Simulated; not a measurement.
## Electronic structure of BFGeH₆N₂O (SMILES N[B](O)[GeH]([NH2])[F]) in real space

The calculation's input:

```
crystal:
  periodic: [false, false, false]
  atoms:
    - { symbol: "N", position_ang: [-0.8559, -1.3068, 1.0184] }
    - { symbol: B, position_ang: [0.033, -0.0722, 1.0801] }
    - { symbol: O, position_ang: [0.5401, 0.3566, 2.3568] }
    - { symbol: Ge, position_ang: [0.6176, 0.948, -0.601] }
    - { symbol: "N", position_ang: [-0.2899, 0.1592, -2.0933] }
    - { symbol: F, position_ang: [0.0375, 2.6278, -0.4487] }
    - { symbol: H, position_ang: [-0.4472, -1.9506, 0.356] }
    - { symbol: H, position_ang: [-1.7514, -0.9108, 0.5583] }
    - { symbol: H, position_ang: [1.4212, -0.1362, 2.5117] }
    - { symbol: H, position_ang: [2.0829, 0.8781, -0.7614] }
    - { symbol: H, position_ang: [-1.3285, 0.1802, -1.8624] }
    - { symbol: H, position_ang: [0.0176, -0.8286, -2.0805] }
basis:
  gaussian: { orbitals: def2-SVP }
hamiltonian:
  xc: lda
relax:
  f_tol: 0.015
  max_steps: 40
output:
  orbitals: {}
```

Launched as:

```sh
dft run input.yaml --threads 2 --pin off --max-ram 3072MiB --backend cpu --events-out ev --progress --plain --runs-dir out
```

The fields are those of the relaxed geometry.

Theory: RKS LDA/def2-SVP.

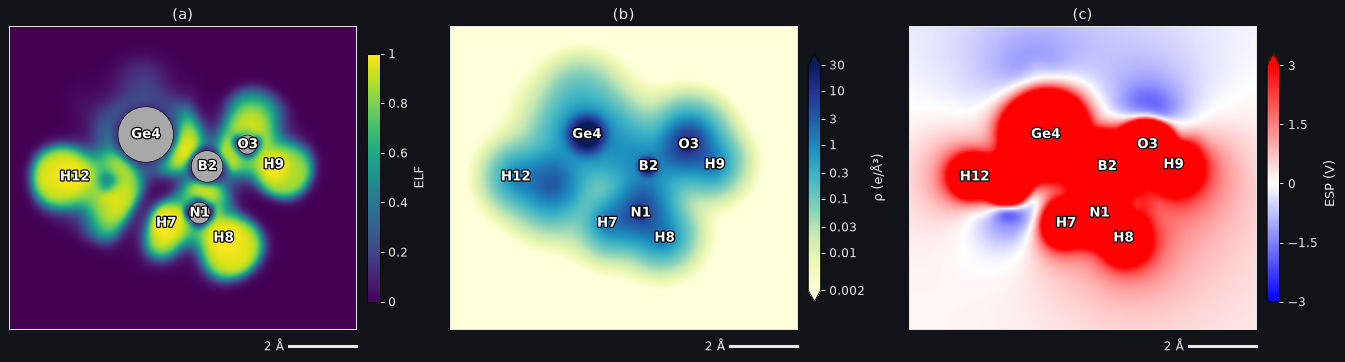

Figure 1. (a) electron localisation function; (b) total electron density; (c) electrostatic potential on the plane of atoms B2, O3 and H9. Grey discs cover the atomic cores in the ELF map.

> Interpret the plot.

- The plane passes through N, B, O, Ge and H nuclei.
- B–O (1.36 Å): ρ at the midpoint is about 2.1 e/Å³; the ELF peaks at about 0.90 between the atoms, as expected for a shared but strongly polarised pair.
- B–N (1.40 Å): ρ is about 1.9 e/Å³ halfway; the ELF peaks at about 0.90 between the atoms: a polar covalent bond.
- Ge–B (2.05 Å): ρ is about 0.78 e/Å³ halfway; the ELF peaks at about 0.95 between the atoms: a shared electron pair.
- O–H (0.98 Å): ρ at the midpoint is about 3.5 e/Å³; the ELF climbs to about 1 towards the hydrogen, as it does in any bond to H; an ordinary covalent bond to hydrogen.
- N–H (1.02 Å): the density is about 2.7 e/Å³ at the midpoint; the ELF climbs to about 1 towards the hydrogen (a covalent bond by its length).
- The ELF also peaks beside N5 and O3, away from the bonds: lone-pair regions.
- In this plane, outside the dense part of the molecule, the potential is most negative (−1.8 V) near O3.

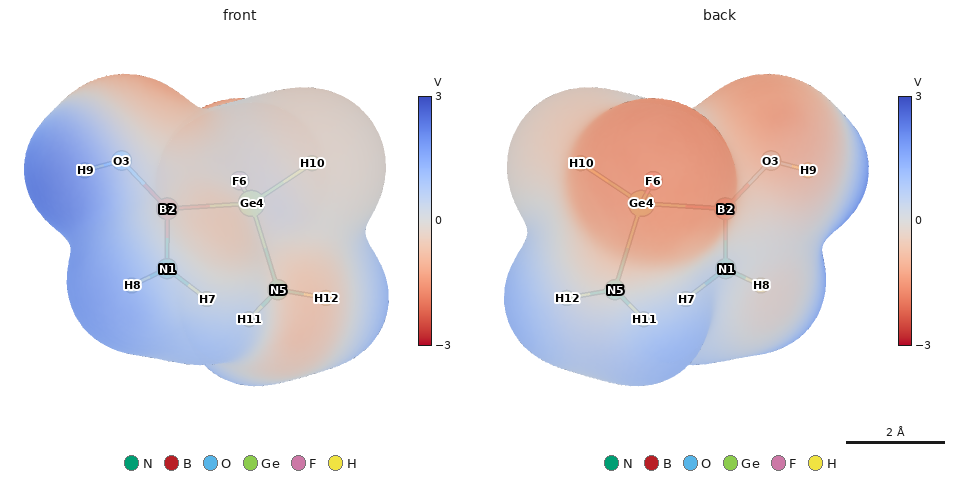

Figure 2. The molecular electrostatic potential painted on the density surface at 0.001 e/bohr³, seen from the front and from behind; the colour scale runs from red (negative) to blue (positive).

> Which sites attract a positive test charge, and which a negative one?

A positive charge is drawn to the negative regions and a negative charge to the positive ones. The most negative region (about −1.6 V) lies over F6, the most positive (about +2.2 V) over H9.

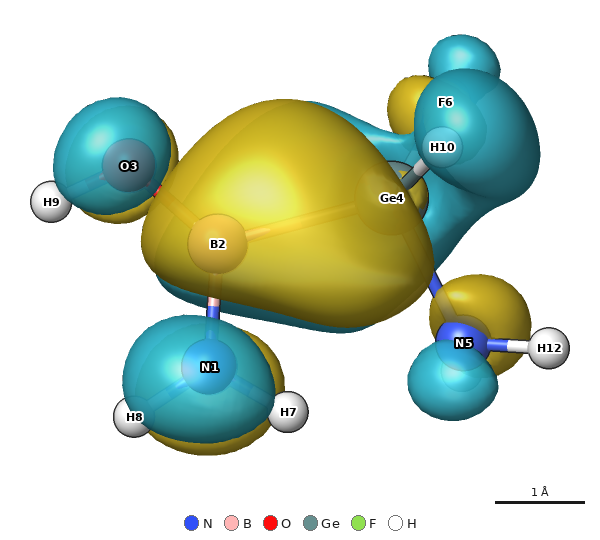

Figure 3. The LUMO at ±0.08 Å⁻³ᐟ² (yellow and cyan are the two phases), seen at a tilt.

> Describe this orbital and give its energy.

By Hirshfeld shares it lies mainly on Ge4 (about 30 %), B2 (about 30 %), N1 (about 15 %) and O3 (about 10 %). Its energy is −0.74 eV.

Timing: the LDA/def2-SVP relaxation behind this (12 atoms in its input) needed 48 s on 2 threads of Arm Neoverse V1, with a peak memory of 0.18 GiB. The host was shared, and the program was a development build.
